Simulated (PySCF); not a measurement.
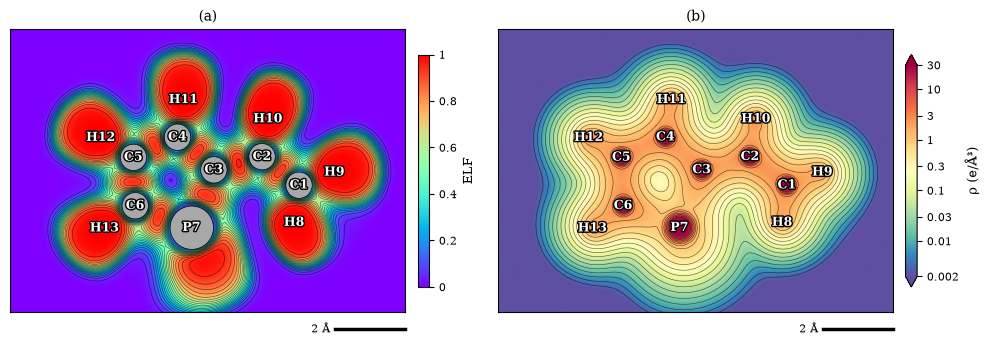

Figure 1: C$_{6}$H$_{6}$P (SMILES C=Cc1ccc[p-]1) (charge −1). (a) ELF; (b) total electron density on the molecular plane. Grey discs cover the atomic cores in the ELF map.

Geometry: GFN2-xTB.

The calculation used CAM-B3LYP/def2-SVPD, SCF density, gas phase in PySCF.

```yaml
atoms:
  - { symbol: C, position_ang: [-2.4160, 0.4106, -1.0040] }
  - { symbol: C, position_ang: [-1.4947, -0.3854, -0.4546] }
  - { symbol: C, position_ang: [-0.1686, -0.0234, -0.0575] }
  - { symbol: C, position_ang: [0.7261, -0.9342, 0.5117] }
  - { symbol: C, position_ang: [1.9575, -0.3777, 0.8229] }
  - { symbol: C, position_ang: [2.0283, 0.9672, 0.4981] }
  - { symbol: P, position_ang: [0.5649, 1.5826, -0.2048] }
  - { symbol: H, position_ang: [-2.1979, 1.4487, -1.1939] }
  - { symbol: H, position_ang: [-3.4008, 0.0571, -1.2766] }
  - { symbol: H, position_ang: [-1.7514, -1.4314, -0.2767] }
  - { symbol: H, position_ang: [0.4688, -1.9738, 0.6876] }
  - { symbol: H, position_ang: [2.7787, -0.9283, 1.2709] }
  - { symbol: H, position_ang: [2.9006, 1.5885, 0.6593] }
```

### What does the map show?

Atoms in the plane: C, P and H. C–C (1.34 Å): ρ is about 2.3 e/Å³ halfway; the ELF peaks at about 0.95 between the atoms; a multiple bond. C–P (1.74 Å): ρ is about 1.3 e/Å³ halfway; the ELF peaks at about 0.95 between the atoms (localised, covalent bonding). C–H (1.08 Å): ρ at the midpoint is about 2 e/Å³; the ELF climbs to about 1 towards the hydrogen, as it does in any bond to H (an ordinary covalent bond to hydrogen). C–C (1.39 Å): ρ is about 2.1 e/Å³ halfway; the ELF peaks at about 0.95 between the atoms; a covalent bond. C–C (1.43 Å): ρ at the midpoint is about 1.9 e/Å³; the ELF peaks at about 0.95 between the atoms, as expected for a covalent bond. The ELF also peaks beside P7, away from the bonds: lone-pair regions.

Time and hardware: the TDDFT CAM-B3LYP/def2-SVPD run behind this (13 atoms in its input) took 33 s on one thread of Arm Neoverse V2, with a peak memory of 0.87 GiB. The host was shared, so the time is rough.
